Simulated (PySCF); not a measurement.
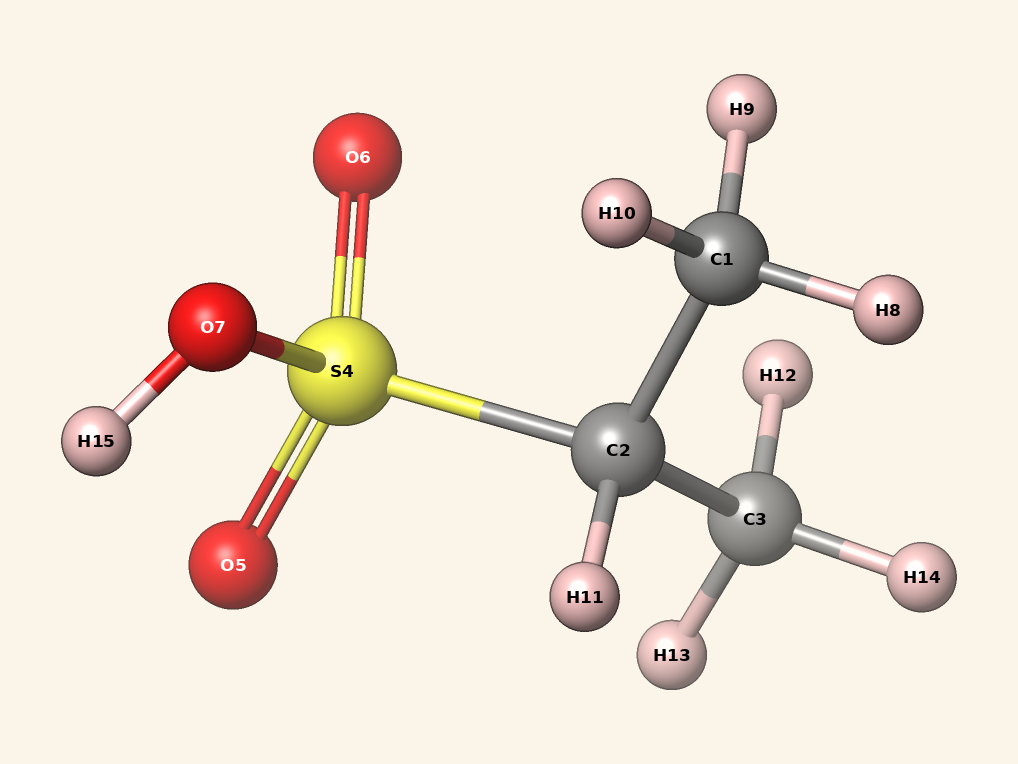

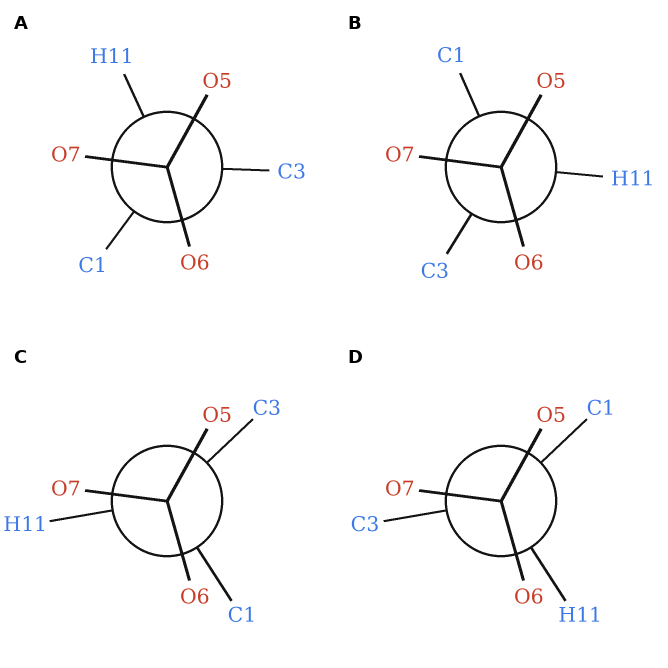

Distant atoms are faded towards the background colour. Bonds that would overlap in a projection are set slightly apart. The geometry was computed by an optimisation with PBE0-D3(BJ)/def2-SVP. No frequency run is at hand to confirm it as a minimum.

Which Newman projection shows the view along S4–C2, with S4 in front?

A. The torsion angle O7–S4–C2–C1 is −61°, synclinal (gauche).

The PBE0-D3(BJ)/def2-SVP geometry optimisation behind this (15 atoms in its input) took 1.8 min of wall time on one thread (processor not recorded).
